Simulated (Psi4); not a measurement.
# GaH3 (SMILES [GaH3]): TPSSh/def2-TZVPPD

Aim: the vertical singlet–triplet gap of GaH3 at TPSSh/def2-TZVPPD, from 2 runs. 

The results are computed with Psi4 1.11.

### 1 Starting point

GaH3: 4 atoms, total charge 0, spin state singlet. SMILES: `[GaH3]`. Geometry: relaxed at PBE0-D4/def2-TZVP.

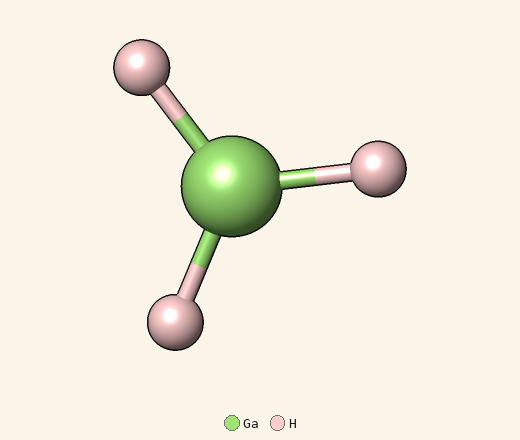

The structure, seen from a chosen angle (gallium green, hydrogen pink).

### 2 Energy and gradient at TPSSh/def2-TZVPPD

The input, gah3.py:

```python
import psi4

psi4.set_memory(2200000000)
psi4.set_num_threads(1)
psi4.core.set_output_file('run.log', False)

mol = psi4.geometry("""
Ga     0.013400    -0.014900    -0.004600
H      1.252400     0.343800     0.887700
H     -0.552100    -1.477800    -0.009700
H     -0.658400     1.088700    -0.893700
symmetry c1
no_reorient
no_com
""")

psi4.set_options({
    'puream': True,
    'e_convergence': 1e-09,
    'd_convergence': 1e-08,
    'scf_type': 'pk',
    'dft_radial_points': 99,
    'dft_spherical_points': 590,
})

E, wfn = psi4.gradient('tpssh/def2-TZVPPD', return_wfn=True)
psi4.oeprop(wfn, 'LOWDIN_CHARGES', 'MAYER_INDICES', 'WIBERG_LOWDIN_INDICES')
print('gradient / Eh bohr^-1')
print(E.np.round(6))
print(f'energy = {wfn.energy():.10f} Eh')
```

On the command line:

```
$ python gah3.py
```

run.log:

```text
[...]
  Running in c1 symmetry.
[...]
  Nuclear repulsion =   31.962558411197463
[...]
  Multiplicity = 1
[...]
  Nalpha       = 17
  Nbeta        = 17
[...]
    Number of basis functions: 105
[...]
   @RKS iter   1: -1924.42554062349222   -1.03595e+00   3.24813e-02 DIIS/ADIIS
[...]
   @RKS iter  10: -1926.60671949592825   -2.63753e-11   4.43104e-09 DIIS
[...]
    Orbital Energies [Eh]
    ---------------------
    Doubly Occupied:
       1A   -372.293370     2A    -45.731845     3A    -40.458155
       4A    -40.452799     5A    -40.452799     6A     -5.435281
       7A     -3.722564     8A     -3.708439     9A     -3.708439
      10A     -0.787009    11A     -0.781001    12A     -0.781000
      13A     -0.773987    14A     -0.773986    15A     -0.440463
      16A     -0.295318    17A     -0.295309
[...]
  @RKS Final Energy: -1926.60671949592825
   => Energetics <=
    Nuclear Repulsion Energy =             31.9625584111974632
    One-Electron Energy =               -2748.8226762052740924
    Two-Electron Energy =                 858.9165257997856315
    DFT Exchange-Correlation Energy =     -68.6631275016371347
    Empirical Dispersion Energy =           0.0000000000000000
    VV10 Nonlocal Energy =                  0.0000000000000000
    Total Energy =                      -1926.6067194959282460
[...]
 Multipole Moments:
 ------------------------------------------------------------------------------------
     Multipole            Electronic (a.u.)      Nuclear  (a.u.)        Total (a.u.)
 ------------------------------------------------------------------------------------
 L = 1.  Multiply by 2.5417464519 to convert [e a0] to [Debye]
 Dipole X            :         -0.8649691            0.8641718           -0.0007974
 Dipole Y            :          0.9587484           -0.9584691            0.0002793
 Dipole Z            :          0.2999943           -0.2991436            0.0008506
 Magnitude           :                                                    0.0011989
[...]
  -Total Gradient:
     Atom            X                  Y                   Z
    ------   -----------------  -----------------  -----------------
       1       -0.000071502305     0.000028090000     0.000060745162
       2        0.000977260343     0.000270950916     0.000665924111
       3       -0.000414985049    -0.001132101060    -0.000027174679
       4       -0.000490595658     0.000833115654    -0.000699378243
[...]
```

The script printed:

```text
gradient / Eh bohr^-1
[[-7.200e-05  2.800e-05  6.100e-05]
 [ 9.770e-04  2.710e-04  6.660e-04]
 [-4.150e-04 -1.132e-03 -2.700e-05]
 [-4.910e-04  8.330e-04 -6.990e-04]]
energy = -1926.6067194959 Eh
```

Run time: 29 s. Hardware: 1 thread of Intel Xeon Platinum 8488C (Sapphire Rapids), shared host; peak memory 0.99 GiB.

### 3 The triplet at the same level

The input, job.dat:

```
memory 2.2 GB

molecule m {
  0 3
  Ga     0.013400    -0.014900    -0.004600
  H      1.252400     0.343800     0.887700
  H     -0.552100    -1.477800    -0.009700
  H     -0.658400     1.088700    -0.893700
  units angstrom
  symmetry c1
  no_reorient
  no_com
}

set globals {
  basis def2-TZVPPD
  reference uks
  puream true
  e_convergence 1e-09
  d_convergence 1e-08
  scf_type pk
  dft_radial_points 99
  dft_spherical_points 590
  maxiter 100
}

E, wfn = gradient('tpssh', return_wfn=True)
print_variables()
```

On the command line:

```
$ psi4 -n 1 job.dat job.out
```

job.out:

```text
[...]
  Running in c1 symmetry.
[...]
  Nuclear repulsion =   31.962558411197463
[...]
  Multiplicity = 3
[...]
  Nalpha       = 18
  Nbeta        = 16
[...]
    Number of basis functions: 105
[...]
   @UKS iter   1: -1924.11687567089643   -7.27289e-01   3.29561e-02 DIIS/ADIIS
[...]
   @UKS iter  18: -1926.43142571892804   -4.54747e-12   7.62553e-09 DIIS
[...]
   @S^2 Observed:                2.005564933E+00
[...]
    Orbital Energies [Eh]
    ---------------------
    Alpha Occupied:
       1A   -372.306288     2A    -45.745306     3A    -40.469507
       4A    -40.468612     5A    -40.466805     6A     -5.448566
       7A     -3.731327     8A     -3.725472     9A     -3.722755
      10A     -0.802878    11A     -0.796281    12A     -0.794131
      13A     -0.790154    14A     -0.786822    15A     -0.510299
      16A     -0.386362    17A     -0.327068    18A     -0.138495
    Alpha Virtual:
      19A     -0.027095    20A      0.004030    21A      0.019378
      22A      0.028757    23A      0.053139    24A      0.060838
      25A      0.070237    26A      0.087959    27A      0.103112
[...]
  @UKS Final Energy: -1926.43142571892804
   => Energetics <=
    Nuclear Repulsion Energy =             31.9625584111974632
    One-Electron Energy =               -2748.1417056314739966
    Two-Electron Energy =                 858.3359515440628229
    DFT Exchange-Correlation Energy =     -68.5882300427139882
    Empirical Dispersion Energy =           0.0000000000000000
    VV10 Nonlocal Energy =                  0.0000000000000000
    Total Energy =                      -1926.4314257189278123
[...]
 Multipole Moments:
 ------------------------------------------------------------------------------------
     Multipole            Electronic (a.u.)      Nuclear  (a.u.)        Total (a.u.)
 ------------------------------------------------------------------------------------
 L = 1.  Multiply by 2.5417464519 to convert [e a0] to [Debye]
 Dipole X            :         -0.4976669            0.8641718            0.3665049
 Dipole Y            :          1.0640351           -0.9584691            0.1055660
 Dipole Z            :          0.5616321           -0.2991436            0.2624885
 Magnitude           :                                                    0.4630013
[...]
  -Total Gradient:
     Atom            X                  Y                   Z
    ------   -----------------  -----------------  -----------------
       1        0.040621898168     0.011713525409     0.029103479982
       2       -0.018586422618    -0.005355380159    -0.013317638783
       3       -0.011434426445     0.006844276484    -0.011346606529
       4       -0.010599205600    -0.013201938713    -0.004437924700
[...]
```

It took 63 s on 1 thread of Intel Xeon Platinum 8488C (Sapphire Rapids), shared host; peak memory 0.99 GiB.

### 4 What came out

At TPSSh/def2-TZVPPD:

| quantity | value |
| --- | --- |
| singlet: total energy | -1926.60672 Eh |
| singlet: dipole moment | 0.00 D |
| singlet: HOMO energy | -8.04 eV |
| singlet: LUMO energy | -2.13 eV |
| singlet: HOMO–LUMO gap | 5.91 eV |
| singlet: largest force on an atom | 0.062 eV/Å |
| triplet: total energy | -1926.43143 Eh |
| triplet: dipole moment | 1.18 D |
| triplet: HOMO energy (highest over α and β) | -3.77 eV |
| triplet: ⟨S²⟩ | 2.006 |
| triplet: largest force on an atom | 2.639 eV/Å |
| vertical energy of the triplet above the singlet | 4.770 eV |

At this shape the triplet lies 4.77 eV (460 kJ/mol) above the singlet.
